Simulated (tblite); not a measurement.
# A workflow on C3H5NO (SMILES [H]/N=C\C(C)=O)

We compute the energy (IPEA1-xTB), then the energy (IPEA1-xTB), then the energy (IPEA1-xTB) of C3H5NO. The setting varied is the electronic temperature. Input form: a Python script.

Program for the calculation: tblite 0.8.0.

5 further runs of the same task are left out: 5 set aside as unsound or not needed.

**1. The system as given**

C3H5NO: 10 atoms, total charge 0, spin state singlet. SMILES: `[H]/N=C\C(C)=O`. Geometry: relaxed at GFN2-xTB. This is one conformer, not always the lowest.

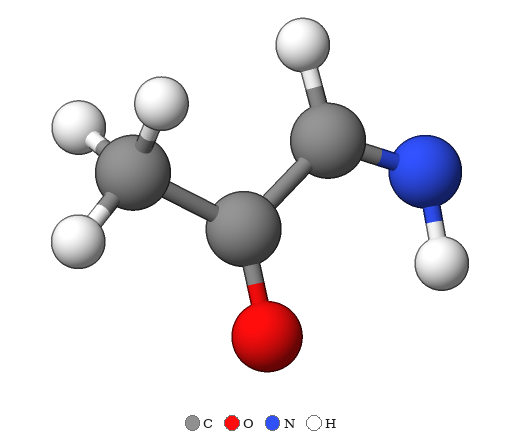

The structure, seen from a chosen angle (carbon grey, oxygen red, nitrogen blue, hydrogen white).

**2. The energy at IPEA1-xTB (electronic temperature 50 K) (run 1)**

The input, job.py:

```python
"""IPEA1-xTB single point"""
import json
import numpy as np
from tblite.interface import Calculator

symbols = ["C", "C", "O", "C", "N", "H", "H", "H", "H", "H"]
numbers = np.array([6, 6, 8, 6, 7, 1, 1, 1, 1, 1])
positions = np.array([
    [-0.728730, -1.204720, 0.289770],
    [-0.101460, -0.087790, -0.491500],
    [-0.143670, 0.014200, -1.694000],
    [0.619300, 0.949910, 0.333290],
    [1.213160, 1.940940, -0.154530],
    [-1.467250, -0.792250, 0.975590],
    [0.034500, -1.705490, 0.883100],
    [-1.205930, -1.918200, -0.376520],
    [0.620650, 0.825620, 1.411060],
    [1.159440, 1.977780, -1.176260],
]) / 0.529177210903

calc = Calculator("IPEA1-xTB", numbers, positions, charge=0, uhf=0)
calc.set("temperature", 50 * 3.166811563e-6)  # kB T in hartree
res = calc.singlepoint()

print(f"Total energy: {res.get('energy') * 627.5095:.8f} kcal/mol")
eps = np.atleast_2d(res.get("orbital-energies")) * 27.211386
occ = np.atleast_2d(res.get("orbital-occupations"))
filled = occ.sum(axis=0) if eps.shape[0] == 1 else occ[0]
homo = np.nonzero(filled > 0.5)[0].max()
print(f"HOMO {eps[0, homo]:.4f} eV")
if homo + 1 < eps.shape[1]:
    print(f"LUMO {eps[0, homo + 1]:.4f} eV, gap {eps[0, homo + 1] - eps[0, homo]:.4f} eV")
mu = res.get("dipole") * 2.541746
print(f"dipole: {np.linalg.norm(mu):.4f} D, components " + " ".join(f"{c:.4f}" for c in mu))
q = res.get("charges")
print("Charges:", " ".join(f"{s}{i + 1}={c:+.4f}" for i, (s, c) in enumerate(zip(symbols, q))))
out = {k: np.asarray(res.get(k)).tolist() for k in ("energy", "gradient", "charges", "dipole", "orbital-energies", "orbital-occupations")}
out.update(symbols=symbols, positions=(positions * 0.529177210903).tolist())
json.dump(out, open("results.json", "w"))
```

Launch:

```console
$ python job.py
```

The program printed:

```text
------------------------------------------------------------
  cycle        total energy    energy error   density error
------------------------------------------------------------
      1     -17.99893527250  -1.8271431E+01   5.5398795E-01
      2     -18.08067091819  -8.1735646E-02   4.0955433E-01
      3     -18.37863354092  -2.9796262E-01   2.4836720E-01
      4     -18.51006672332  -1.3143318E-01   5.0654166E-02
      5     -18.51924895739  -9.1822341E-03   2.1263646E-02
      6     -18.52157690265  -2.3279453E-03   2.3342280E-03
      7     -18.52157967405  -2.7714036E-06   1.3962643E-03
      8     -18.52158383543  -4.1613753E-06   2.8207379E-04
      9     -18.52158401422  -1.7878503E-07   5.3762060E-05
     10     -18.52158401947  -5.2520832E-09   8.9910098E-06
------------------------------------------------------------

 total:                                   0.004 sec
Total energy: -11622.46992726 kcal/mol
HOMO -11.3414 eV
LUMO -8.1744 eV, gap 3.1670 eV
dipole: 3.3941 D, components -1.1130 -2.1022 2.4212
Charges: C1=-0.0635 C2=+0.1699 O3=-0.2902 C4=+0.0780 N5=-0.2805 H6=+0.0563 H7=+0.0556 H8=+0.0503 H9=+0.0589 H10=+0.1653
```

Run time: 0.12 s. Hardware: 1 thread of Arm Neoverse V2, shared host.

**3. The energy at IPEA1-xTB (run 2)**

The input, script.py:

```python
# IPEA1-xTB single point
import json
import numpy as np
from tblite.interface import Calculator
from tblite.interface import symbols_to_numbers

geometry = """
C     -0.728730    -1.204720     0.289770
C     -0.101460    -0.087790    -0.491500
O     -0.143670     0.014200    -1.694000
C      0.619300     0.949910     0.333290
N      1.213160     1.940940    -0.154530
H     -1.467250    -0.792250     0.975590
H      0.034500    -1.705490     0.883100
H     -1.205930    -1.918200    -0.376520
H      0.620650     0.825620     1.411060
H      1.159440     1.977780    -1.176260
"""
lines = [l.split() for l in geometry.strip().splitlines()]
symbols = [l[0] for l in lines]
numbers = np.array(symbols_to_numbers(symbols))
positions = np.array([l[1:4] for l in lines], float) / 0.5291772

calc = Calculator("IPEA1-xTB", numbers, positions, charge=0, uhf=0)
calc.set("temperature", 300 * 3.166811563e-6)  # kelvin to hartree
sp = calc.singlepoint()

print(f"Energy: {sp.get('energy') * 2625.4996:.8f} kJ/mol")
eps = np.atleast_2d(sp.get("orbital-energies")) * 27.211386
occ = np.atleast_2d(sp.get("orbital-occupations"))
filled = occ.sum(axis=0) if eps.shape[0] == 1 else occ[0]
homo = np.nonzero(filled > 0.5)[0].max()
print("  MO   occupation   energy/eV")
for i in range(max(0, homo - 4), min(eps.shape[1], homo + 5)):
    print(f"{i + 1:4d} {filled[i]:10.4f} {eps[0, i]:12.4f}")
mu = sp.get("dipole") * 2.541746
print(f"Dipole moment: {np.linalg.norm(mu):.4f} D, components " + " ".join(f"{c:.4f}" for c in mu))
q = sp.get("charges")
print("Charges:", " ".join(f"{s}{i + 1}={c:+.4f}" for i, (s, c) in enumerate(zip(symbols, q))))
out = {k: np.asarray(sp.get(k)).tolist() for k in ("energy", "gradient", "charges", "dipole", "orbital-energies", "orbital-occupations")}
out.update(symbols=symbols, positions=(positions * 0.529177210903).tolist())
json.dump(out, open("results.json", "w"))
```

Launch:

```console
$ python script.py
```

The program printed:

```text
------------------------------------------------------------
  cycle        total energy    energy error   density error
------------------------------------------------------------
      1     -17.99893523676  -1.8271431E+01   5.5398795E-01
      2     -18.08067083165  -8.1735595E-02   4.0955434E-01
      3     -18.37863353585  -2.9796270E-01   2.4836721E-01
      4     -18.51006672038  -1.3143318E-01   5.0654172E-02
      5     -18.51924895701  -9.1822366E-03   2.1263649E-02
      6     -18.52157690301  -2.3279460E-03   2.3342284E-03
      7     -18.52157967442  -2.7714067E-06   1.3962644E-03
      8     -18.52158383579  -4.1613761E-06   2.8207359E-04
      9     -18.52158401458  -1.7878480E-07   5.3762065E-05
     10     -18.52158401983  -5.2520903E-09   8.9910246E-06
------------------------------------------------------------

 total:                                   0.004 sec
Energy: -48628.41143543 kJ/mol
  MO   occupation   energy/eV
  10     2.0000     -14.8129
  11     2.0000     -14.7577
  12     2.0000     -14.0548
  13     2.0000     -13.1218
  14     2.0000     -11.3414
  15     0.0000      -8.1744
  16     0.0000      -6.2259
  17     0.0000      -5.1178
  18     0.0000      -4.6546
Dipole moment: 3.3941 D, components -1.1130 -2.1022 2.4212
Charges: C1=-0.0635 C2=+0.1699 O3=-0.2902 C4=+0.0780 N5=-0.2805 H6=+0.0563 H7=+0.0556 H8=+0.0503 H9=+0.0589 H10=+0.1653
```

It took 0.12 s on 1 thread of Arm Neoverse V2, shared host.

**4. A single-point energy at IPEA1-xTB (electronic temperature 1000 K) (run 3)**

The input, calc.py:

```python
"""IPEA1-xTB single point"""
import json
import numpy as np
from tblite.interface import Calculator
from tblite.interface import symbols_to_numbers

geometry = """
C     -0.728730    -1.204720     0.289770
C     -0.101460    -0.087790    -0.491500
O     -0.143670     0.014200    -1.694000
C      0.619300     0.949910     0.333290
N      1.213160     1.940940    -0.154530
H     -1.467250    -0.792250     0.975590
H      0.034500    -1.705490     0.883100
H     -1.205930    -1.918200    -0.376520
H      0.620650     0.825620     1.411060
H      1.159440     1.977780    -1.176260
"""
lines = [l.split() for l in geometry.strip().splitlines()]
symbols = [l[0] for l in lines]
numbers = np.array(symbols_to_numbers(symbols))
positions = np.array([l[1:4] for l in lines], float) / 0.5291772

calculator = Calculator("IPEA1-xTB", numbers, positions, charge=0, uhf=0)
calculator.set("temperature", 1000 * 3.166811563e-6)  # kB T in hartree
sp = calculator.singlepoint()

print(f"total energy: {sp.get('energy') * 627.5095:.8f} kcal/mol")
eps = np.atleast_2d(sp.get("orbital-energies")) * 27.211386
occ = np.atleast_2d(sp.get("orbital-occupations"))
filled = occ.sum(axis=0) if eps.shape[0] == 1 else occ[0]
homo = np.nonzero(filled > 0.5)[0].max()
print("  MO   occupation   energy/eV")
for i in range(max(0, homo - 4), min(eps.shape[1], homo + 5)):
    print(f"{i + 1:4d} {filled[i]:10.4f} {eps[0, i]:12.4f}")
mu = sp.get("dipole") * 2.541746
print(f"|mu|: {np.linalg.norm(mu):.4f} D, components " + " ".join(f"{c:.4f}" for c in mu))
q = sp.get("charges")
print("Charges:", " ".join(f"{s}{i + 1}={c:+.4f}" for i, (s, c) in enumerate(zip(symbols, q))))
out = {k: np.asarray(sp.get(k)).tolist() for k in ("energy", "gradient", "charges", "dipole", "orbital-energies", "orbital-occupations")}
out.update(symbols=symbols, positions=(positions * 0.529177210903).tolist())
json.dump(out, open("results.json", "w"))
```

Launch:

```console
$ python calc.py
```

The program printed:

```text
------------------------------------------------------------
  cycle        total energy    energy error   density error
------------------------------------------------------------
      1     -17.99893523688  -1.8271431E+01   5.5398795E-01
      2     -18.08067076995  -8.1735533E-02   4.0955436E-01
      3     -18.37863352353  -2.9796275E-01   2.4836721E-01
      4     -18.51006672855  -1.3143321E-01   5.0654158E-02
      5     -18.51924895728  -9.1822287E-03   2.1263647E-02
      6     -18.52157690312  -2.3279458E-03   2.3342297E-03
      7     -18.52157967455  -2.7714253E-06   1.3962647E-03
      8     -18.52158383593  -4.1613775E-06   2.8207261E-04
      9     -18.52158401471  -1.7878358E-07   5.3762149E-05
     10     -18.52158401996  -5.2520939E-09   8.9912212E-06
------------------------------------------------------------

 total:                                   0.004 sec
total energy: -11622.46992757 kcal/mol
  MO   occupation   energy/eV
  10     2.0000     -14.8129
  11     2.0000     -14.7577
  12     2.0000     -14.0548
  13     2.0000     -13.1218
  14     2.0000     -11.3414
  15     0.0000      -8.1744
  16     0.0000      -6.2259
  17     0.0000      -5.1178
  18     0.0000      -4.6546
|mu|: 3.3941 D, components -1.1130 -2.1022 2.4212
Charges: C1=-0.0635 C2=+0.1699 O3=-0.2902 C4=+0.0780 N5=-0.2805 H6=+0.0563 H7=+0.0556 H8=+0.0503 H9=+0.0589 H10=+0.1653
```

It took 0.12 s on 1 thread of Arm Neoverse V2, shared host.

**5. Summary of results**

| quantity | value |
| --- | --- |
| run 1, IPEA1-xTB: total energy | -18.52158 Eh |
| run 1, IPEA1-xTB: dipole moment | 3.39 D |
| run 1, IPEA1-xTB: HOMO energy | -11.34 eV |
| run 1, IPEA1-xTB: LUMO energy | -8.17 eV |
| run 1, IPEA1-xTB: HOMO–LUMO gap | 3.17 eV |
| run 1, IPEA1-xTB: largest force on an atom | 0.598 eV/Å |

What this shows: The largest force (run 1, IPEA1-xTB) is 0.60 eV/Å: the shape isn't a stationary point for this species at this level. The largest force (run 3, IPEA1-xTB) is 0.60 eV/Å: the shape isn't a stationary point for this species at this level. The largest force (run 2, IPEA1-xTB) is 0.60 eV/Å: the shape isn't a stationary point for this species at this level. Mulliken charges (run 2, IPEA1-xTB) run from -0.29 on O3 to +0.17 on C2. Mulliken charges (run 3, IPEA1-xTB) run from -0.29 on O3 to +0.17 on C2.
